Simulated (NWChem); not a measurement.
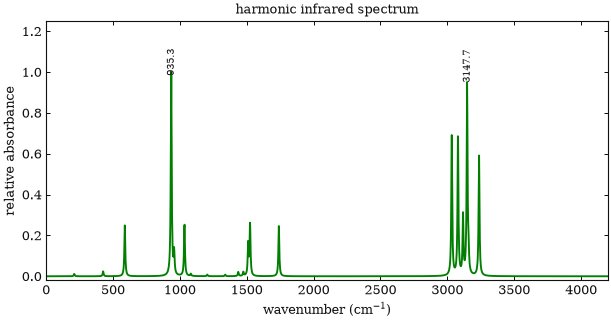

Unscaled harmonic wavenumbers and double-harmonic intensities, B3LYP/6-31G(d) (dispersion D3(BJ)) in NWChem, at a geometry relaxed at this level, isolated molecule. Modes within 2 cm⁻¹ of each other count as one line, with their intensities summed. Lorentzian lines of 8 cm⁻¹ full width. Close modes add up in the curve.

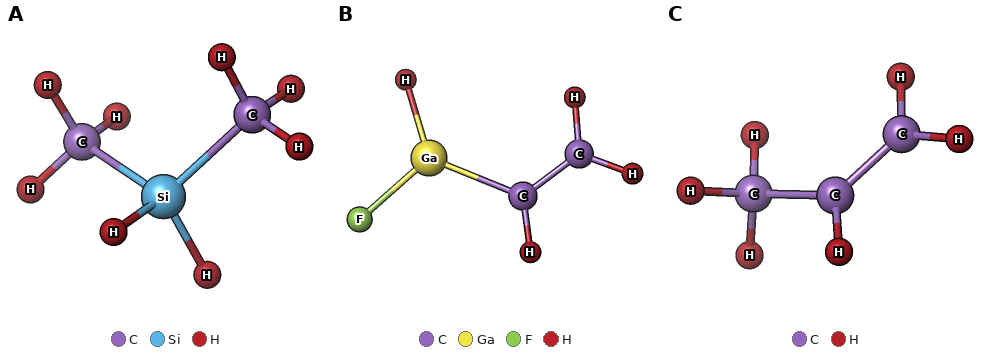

Whose IR spectrum is this? The candidates are drawn in the second picture.

Structure C, C₃H₆, SMILES C=CC. It has its most intense lines at 935.3, 3147.7 and 3079.4 cm⁻¹.

Note: double-zeta basis.

Time and hardware: 3 timed runs behind this (inputs of 8 to 11 atoms) needed 93 s to 4 min of wall time each, on one thread of various AMD EPYC and Intel Xeon processors. The hosts were shared, so the times are rough.
